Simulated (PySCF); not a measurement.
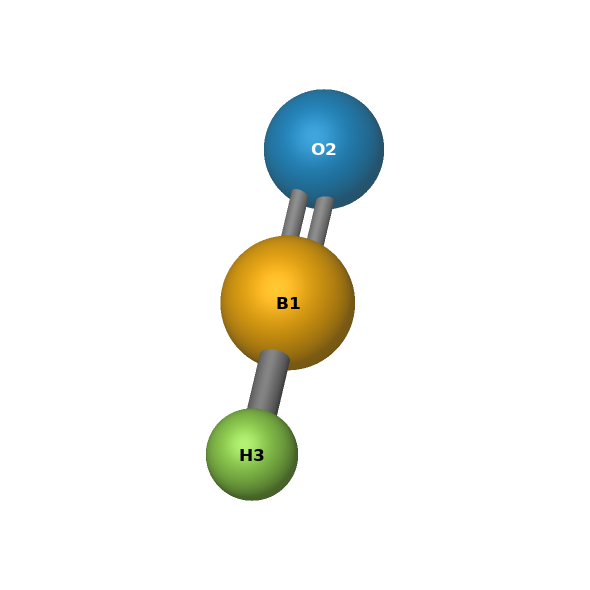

Numbered structure. The computed structure is the end point of a PBE0-D3(BJ)/def2-SVP optimisation. No frequency run is at hand to confirm it as a minimum.

Give the bond lengths.

| bond | length (Å) | order |
| --- | --- | --- |
| B1–O2 | 1.199 | double |
| B1–H3 | 1.185 | single |

The PBE0-D3(BJ)/def2-SVP geometry optimisation behind this (3 atoms in its input) took 1.5 s on one thread of Arm Neoverse V1, with a peak memory of 0.22 GiB. The host was shared, so the time is rough.
